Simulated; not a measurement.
**PtTe$_{2}$: single-point calculation**

PtTe$_{2}$ (slab, 3 atoms in the cell), computed with DFT, PBE, dispersion d3bj, paw_fr, spin-orbit coupling, PAW set soft_1.

Figures and captions count atoms from 1; the log counts them from 0 in places.

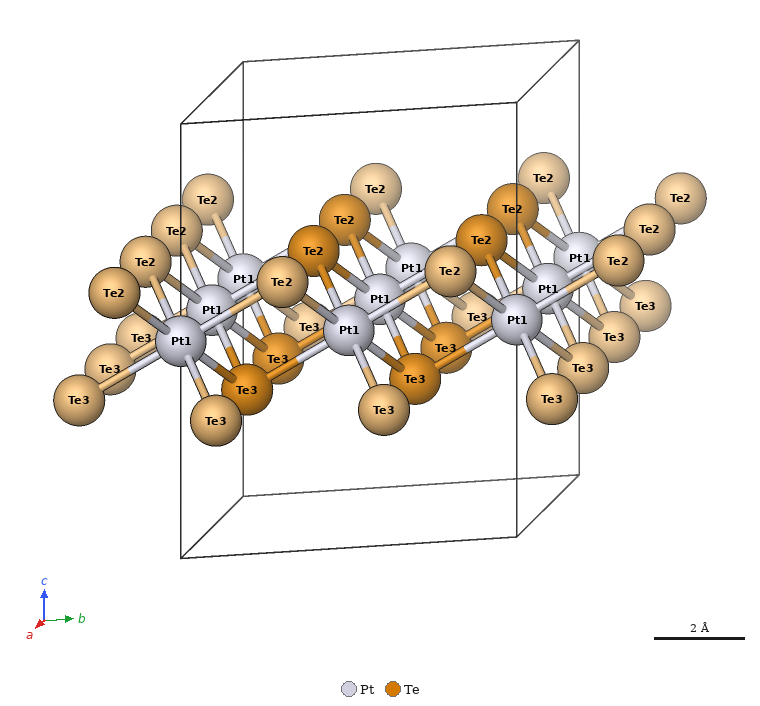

**Figure 1.** The input geometry (ball-and-stick view of the 2 × 2 repeat of the cell, with the vacuum cut short, seen slightly off an axis; neighbours outside the cell are drawn fainter; atoms are numbered from 1 in the order of the input). An atom can appear more than once, as a periodic image.

Input
```yaml
crystal:
  lattice:
    - [3.9737191691, 0.0, 0.0]
    - [-1.9868595845, 3.4413417479, 0.0]
    - [0.0, 0.0, 32.0]
  atoms:
    - { symbol: Pt, position: [0.0, 0.0, 0.5] }
    - { symbol: Te, position: [0.3333333333, 0.6666666667, 0.5440039888] }
    - { symbol: Te, position: [0.6666666667, 0.3333333333, 0.4559960112] }
  periodic: [true, true, false]
basis:
  ecutwfc: 420
kpoints:
  mp_grid: { grid: [9, 9, 1] }
hamiltonian:
  xc: pbe
  pseudopotentials: { kind: paw_fr, paw: { folder: soft_1 } }
  dispersion: d3bj
scf:
  occupations: { method: gaussian, width: 0.02 }
output:
  forces: true
  eigenvalues: true
  stress: true
magnetization:
  noncollinear: true
  spin_orbit: true
```

Hardware: 1 thread of Arm Neoverse N1, 98 GiB of memory available, shared host.

Command:
```bash
dft run input.yaml --threads 1 --pin off --max-ram 3072MiB --backend cpu --events-out ev --progress --plain --runs-dir out
```

Log
```
Engine: dft, aarch64-unknown-linux-gnu
Pseudopotentials: kind: paw_fr
Pseudopotential: Pt, paw, valence charge 18, recommended cutoff 420 eV (normal), [file]
Pseudopotential: Te, paw, valence charge 16, recommended cutoff 420 eV (normal), [file]
Functional definition: PBE
  parameter kappa = 0.804
  parameter beta = 0.06672455060314922
  exchange = pbe_x(kappa = kappa, mu = beta*pi^2/3)
  correlation = pbe_c(beta = beta)
non-collinear run that drives no moment, with spin-orbit: no starting moment large enough to seed its density (crystal.atoms[].spin), no starting occupations that ask for one, no magnetisation constraint and no magnetic field, so the semilocal B_xc is pinned to zero
Crystal: 3 atoms, lattice volume = 437.598 Å³
Basis set: ecut = 420 eV, 8615 PW (Γ), exchange–correlation on 54×54×432 points (8 copies of the dense FFT grid, shifted against one another)
Bands: 60, of which v1, the nominal top of the filled ones, is band 50 counted from 1 (49 counted from 0)
Symmetry: 12 space group operations + 12 with time reversal
Magnetic group: BNS 164.86 (UNI 1316), of the structure as read, at distance tolerance 7.6e-5 Å
k-points: 12 of 81
Projection manifold: j_resolved (fully-relativistic pseudo-atomic orbitals)
Non-local potential: Pt, projectors of the file, resolved by j, l = 0: 3, l = 1: 4, l = 2: 4, l = 3: 2
Non-local potential: Te, projectors of the file, resolved by j, l = 0: 2, l = 1: 4, l = 2: 4, l = 3: 2
PAW form: soft (Blöchl's): semilocal exchange-correlation on the pseudo side does not see the compensation charge
PAW one-centre angular grid: Pt, 590 points (default); XC on 64 Gauss nodes
PAW one-centre angular grid: Te, 590 points (default); XC on 64 Gauss nodes
Initial density: superposition of atomic densities (neutral atoms: chi_scale 0, normalization atom)
Initial wavefunctions: pseudopotential atomic-orbital guess
Functional: x = pbe(κ = 0.804, μ = 0.2195149727645171), c = pbe(β = 0.06672455060314922)
SCF iter   1: F=—  HF=-26527.501681 eV  |F-HF|=—  |Δ(HF+E_count)|=         —  Δρ=2.56e-2  dr2=2.84e0  dr2_m=0.00e0 (ungated)  ethr=3.10e-3  |M|=0.00e0 ∫|m|=0.00e0 μB  |m|>n=0.0e0 m-floor=0.0e0 τ_xc=0.0e0  β_m=0.30  ⟨swp⟩=17.6  Hψ=2649  notcnv=0
preconditioner: auto → Resta (q_TF=auto, 1.901 Å⁻¹)  ε∞=2.0  [insulator: Δε(μ)=0.682 eV  Ē_g=8.330 eV  σ=0.020 eV  W_gap=1.00  n_scr=48 (ndim 8)  ℏωp=8.3 eV  f_vac=0.781  D(μ)=0.00/eV (n_scr^D=0)  ε∞_Penn≈2.0  vacuum switching on, ρ_ref=5.0e-3 e/Å³]
spin=Noncollinear: Resta preconditioning applied to the charge; magnetization (m_x, m_y, m_z) channels mix plain (no charge-response kernel on spin).
SCF iter   2: F=—  HF=-26527.057508 eV  |F-HF|=—  |Δ(HF+E_count)|=   4.44e-1  Δρ=9.91e-3  dr2=4.64e-1  dr2_m=0.00e0 (ungated)  ethr=3.10e-3  |M|=0.00e0 ∫|m|=0.00e0 μB  |m|>n=0.0e0 m-floor=0.0e0 τ_xc=0.0e0  β_m=0.30  ⟨swp⟩=3.7  Hψ=719  notcnv=0  defer=64
SCF iter   3: F=—  HF=-26526.995025 eV  |F-HF|=—  |Δ(HF+E_count)|=   6.25e-2  Δρ=7.76e-3  dr2=1.45e-1  dr2_m=0.00e0 (ungated)  ethr=9.27e-4  |M|=0.00e0 ∫|m|=0.00e0 μB  |m|>n=0.0e0 m-floor=0.0e0 τ_xc=0.0e0  β_m=0.50  ⟨swp⟩=3.0  Hψ=525  notcnv=0  defer=64
SCF iter   4: F=—  HF=-26526.975822 eV  |F-HF|=—  |Δ(HF+E_count)|=   1.92e-2  Δρ=3.30e-3  dr2=3.55e-2  dr2_m=0.00e0 (ungated)  ethr=2.90e-4  |M|=0.00e0 ∫|m|=0.00e0 μB  |m|>n=0.0e0 m-floor=0.0e0 τ_xc=0.0e0  β_m=0.50  ⟨swp⟩=2.9  Hψ=534  notcnv=0  defer=64
SCF iter   5: F=—  HF=-26526.970197 eV  |F-HF|=—  |Δ(HF+E_count)|=   5.62e-3  Δρ=7.00e-4  dr2=1.15e-3  dr2_m=0.00e0 (ungated)  ethr=7.09e-5  |M|=0.00e0 ∫|m|=0.00e0 μB  |m|>n=0.0e0 m-floor=0.0e0 τ_xc=0.0e0  β_m=0.69  ⟨swp⟩=3.5  Hψ=619  notcnv=0  defer=64
SCF iter   6: F=—  HF=-26526.970139 eV  |F-HF|=—  |Δ(HF+E_count)|=   5.82e-5  Δρ=1.41e-4  dr2=1.68e-4  dr2_m=0.00e0 (ungated)  ethr=2.31e-6  |M|=0.00e0 ∫|m|=0.00e0 μB  |m|>n=0.0e0 m-floor=0.0e0 τ_xc=0.0e0  β_m=0.67  ⟨swp⟩=2.8  Hψ=619  notcnv=0  defer=64
SCF iter   7: F=—  HF=-26526.970112 eV  |F-HF|=—  |Δ(HF+E_count)|=   2.74e-5  Δρ=2.80e-5  dr2=5.75e-6  dr2_m=0.00e0 (ungated)  ethr=3.36e-7  |M|=0.00e0 ∫|m|=0.00e0 μB  |m|>n=0.0e0 m-floor=0.0e0 τ_xc=0.0e0  β_m=0.84  ⟨swp⟩=3.4  Hψ=698  notcnv=0  defer=64
SCF iter   8: F=—  HF=-26526.970223 eV  |F-HF|=—  |Δ(HF+E_count)|=   1.11e-4  Δρ=7.59e-6  dr2=5.86e-7  dr2_m=0.00e0 (ungated)  ethr=1.15e-8  |M|=0.00e0 ∫|m|=0.00e0 μB  |m|>n=0.0e0 m-floor=0.0e0 τ_xc=0.0e0  β_m=0.76  ⟨swp⟩=3.9  Hψ=862  notcnv=0  defer=64
SCF iter   9: F=-26526.970223 eV  HF=-26526.970223 eV  |F-HF|=1.80e-8  |Δ(HF+E_count)|=   1.32e-7  Δρ=1.82e-6  dr2=3.48e-8  dr2_m=0.00e0 (ungated)  ethr=2.00e-10  |M|=0.00e0 ∫|m|=0.00e0 μB  |m|>n=0.0e0 m-floor=0.0e0 τ_xc=0.0e0  ⟨swp⟩=25.8  Hψ=2358  notcnv=0
SCF 1 converged in 9 iterations: F = -26526.970223 eV  dr2 = 3.48e-8
  greatest PAW one-centre occupation: 1.000 electrons in one spin orbital (limit 2), on the Pt atom at site 0 (counted from 0), in its partial waves of l = 0
```

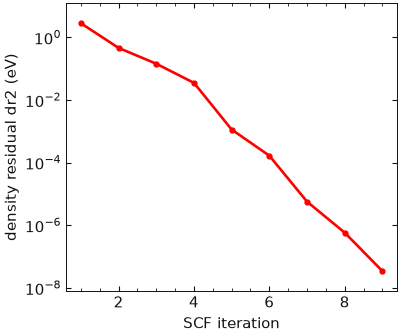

**Figure 2.** Convergence of the self-consistent field: density residual dr2 against the SCF iteration. The residual falls at every step.

```
SCF converged after 9 iterations
Magnetization: |M| = 0.0000 μB,  M = (+0.0000, +0.0000, +0.0000) μB
Absolute magnetization: 0.0000 μB (∫|m|)
  site 0: m = (+0.0000, +0.0000, +0.0000) μB, |m| = 0.0000 μB  (R = 1.11 Å)
  site 1: m = (+0.0000, +0.0000, +0.0000) μB, |m| = 0.0000 μB  (R = 1.11 Å)
  site 2: m = (+0.0000, +0.0000, +0.0000) μB, |m| = 0.0000 μB  (R = 1.11 Å)
Free energy (F): -26526.970223 eV
Harris-Foulkes:  -26526.970223 eV  (|F-HF|=1.80e-8)
Internal energy: -26526.970223 eV  (E = F + TS)
E sigma→0 (E₀):  -26526.970223 eV
Fermi energy:    -4.122634 eV
--- Per-component energies (eV) ---
  E_band       = -1599.608983
  E_kinetic    = 926.571770
  E_local      = -114053.954375  (includes V_loc(G=0)·N_el)
  E_nonlocal   = 344.853803
  E_hartree    = 56383.136117
  E_xc         = -472.014255
  E_vxc        = -468.589728  (∫ρ·V_xc dr)
  E_paw        = -18865.760460  (= ΣΔE_a)
  E_vpaw       = -1114.792815  (= ΣTr[D̂ρ^β])
  E_aug_tail   = 0.001034  (compensation charges beyond the density's cutoff)
  E_ewald      = 49211.232522
  E_disp       = -1.036381  (pairwise vdW)
  E_smearing   = -0.000000  (= −TS)
  E_closure    = 0.000000  (closes the sum)
  Σ components = -26526.970223   (vs F -26526.970223, Δ=0.00e0)
--- Forces (eV/Å), atoms counted from 1 ---
  atom   1  Pt    -0.00000000     0.00000000     0.00000000
  atom   2  Te     0.00000000    -0.00000000     0.01098060
  atom   3  Te    -0.00000000     0.00000000    -0.01098060
  max |Σ_I F_I| component: 4.04e-28 eV/Å
--- 2D stress c σ (N/m, compression-positive) ---
        0.090988      -0.000000       0.000000
       -0.000000       0.090988       0.000000
        0.000000       0.000000       0.000000
  P = ½ c Tr σ = 0.0910 N/m
--- Band table (eV; the first three rows and the last of 12) ---
  k-point 0: bands = ["-103.4636", "-103.4636", "-68.7367", "-68.7367", "-53.7770", "-53.7770", "-53.7581", "-53.7581", "-42.4460", "-42.4460", "-42.4419", "-42.4419", "-42.4141", "-42.4141", "-42.4086", "-42.4086", "-40.9885", "-40.9885", "-40.9868", "-40.9868", "-40.9633", "-40.9633", "-40.9542", "-40.9542", "-40.9460", "-40.9460", "-40.9422", "-40.9422", "-17.6140", "-17.6140", "-15.6623", "-15.6623", "-10.0978", "-10.0978", "-10.0239", "-10.0239", "-9.8067", "-9.8067", "-8.1903", "-8.1903", "-7.9708", "-7.9708", "-6.6040", "-6.6040", "-5.8172", "-5.8172", "-4.8100", "-4.8100", "-4.2639", "-4.2639", "-2.4559", "-2.4559", "-2.1808", "-2.1808", "-0.9245 (-0.9247°)", "-0.9245 (-0.9247°)", "-0.6793", "-0.6793", "-0.1766", "-0.1766"]
  k-point 1: bands = ["-103.4636", "-103.4636", "-68.7367", "-68.7367", "-53.7775", "-53.7775", "-53.7582", "-53.7582", "-42.4456", "-42.4456", "-42.4421", "-42.4421", "-42.4137", "-42.4137", "-42.4088", "-42.4088", "-40.9880", "-40.9880", "-40.9867", "-40.9867", "-40.9630", "-40.9630", "-40.9548", "-40.9548", "-40.9456", "-40.9456", "-40.9422", "-40.9422", "-17.4782", "-17.4782", "-15.6533", "-15.6533", "-10.0891", "-10.0891", "-9.9341", "-9.9341", "-9.7670", "-9.7670", "-8.2820", "-8.2820", "-8.0718", "-8.0718", "-6.8737", "-6.8737", "-5.7012", "-5.7012", "-4.9468", "-4.9468", "-4.5596", "-4.5596", "-3.1633", "-3.1633", "-2.5051", "-2.5051", "-0.5995 (-0.5999°)", "-0.5995 (-0.5999°)", "-0.3575", "-0.3575", "0.1718", "0.1718"]
  k-point 2: bands = ["-103.4636", "-103.4636", "-68.7369", "-68.7369", "-53.7786", "-53.7786", "-53.7585", "-53.7585", "-42.4446", "-42.4446", "-42.4424", "-42.4424", "-42.4128", "-42.4128", "-42.4094", "-42.4094", "-40.9870", "-40.9870", "-40.9862", "-40.9862", "-40.9621", "-40.9621", "-40.9561", "-40.9561", "-40.9445", "-40.9445", "-40.9421", "-40.9421", "-17.0946", "-17.0946", "-15.6378", "-15.6378", "-10.0810", "-10.0810", "-9.7745", "-9.7745", "-9.5438", "-9.5438", "-8.7727", "-8.7727", "-8.1612", "-8.1612", "-7.3885", "-7.3885", "-5.9225", "-5.9225", "-5.3838", "-5.3838", "-4.8740", "-4.8740", "-3.9409", "-3.9409", "-2.6980", "-2.6980", "-0.5761 (-0.5761°)", "-0.5761 (-0.5761°)", "-0.0234", "-0.0234", "0.1085", "0.1085"]
  k-point 11: bands = ["-103.4636", "-103.4636", "-68.7372", "-68.7372", "-53.7813", "-53.7813", "-53.7592", "-53.7592", "-42.4431", "-42.4431", "-42.4421", "-42.4421", "-42.4111", "-42.4111", "-42.4104", "-42.4104", "-40.9848", "-40.9848", "-40.9844", "-40.9844", "-40.9600", "-40.9600", "-40.9596", "-40.9596", "-40.9421", "-40.9421", "-40.9418", "-40.9418", "-15.7297", "-15.7297", "-15.6771", "-15.6771", "-10.4019", "-10.4019", "-9.8996", "-9.8996", "-9.8192", "-9.8192", "-8.8533", "-8.8533", "-8.3132", "-8.3132", "-7.7997", "-7.7997", "-7.3309", "-7.3309", "-6.3664", "-6.3664", "-6.2750", "-6.2750", "-3.7045", "-3.7045", "-3.6284", "-3.6284", "-0.3726", "-0.3726", "1.7142", "1.7142", "1.8733", "1.8733"]
  ° read free of the cell's end (the report's vacuum.weakly_bound_levels)
```

Key numbers

| quantity | value |
| --- | --- |
| outcome | converged |
| electrons treated | 50 |
| free energy | −26526.9702 eV |
| Fermi energy | −4.123 eV |
| gap on the k-point mesh | 0.29 eV |
| net moment of the cell | 0.00 μB |
| integrated absolute moment | 0.00 μB |
| largest force (length of the vector) | 0.011 eV/Å |
| wall time | 91 s |
| peak memory | 1.1 GiB |

Settings chosen away from the usual ones: hamiltonian.pseudopotentials set to {"kind": "paw_fr"}; magnetization set to {"noncollinear": true, "spin_orbit": true}.
